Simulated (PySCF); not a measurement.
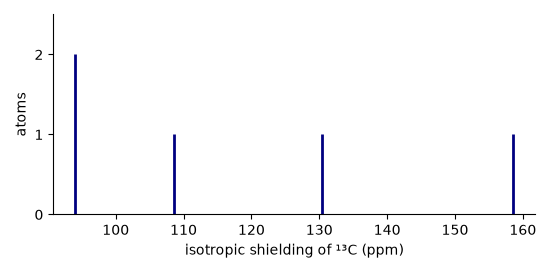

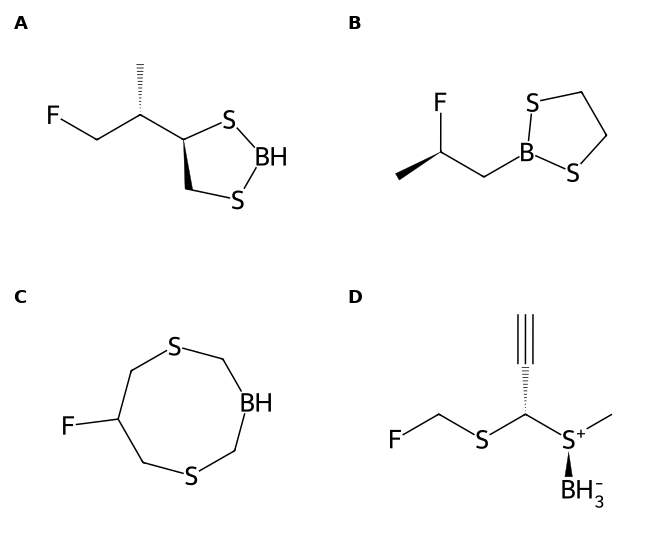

The sticks are computed shieldings of one of the molecules, for one fixed geometry (GFN2-xTB) with near-equal lines merged to their mean. Low shielding means a high chemical shift. Method: GIAO PBE0/pcSseg-1 NMR shielding, non-relativistic, gas phase (PySCF 2.14.0).

Which molecule gives this pattern?

D, `[BH3-][S@+](C)[C@@H](C#C)SCF`. Its 5 C atoms give lines at 94.0 (2 atoms), 108.6, 130.4, 158.6 ppm.

The geometry is semi-empirical. Around B such bond lengths and angles can be off by a tenth of an ångström or more and by several degrees, and values that hang on the shape move with them.

Timing: 4 timed runs behind this (PBE0/pcSseg-1 NMR shielding; inputs of 19 atoms) took 44 to 51 s of wall time each, on one thread of Arm Neoverse V2. The hosts were shared, so the times are rough.
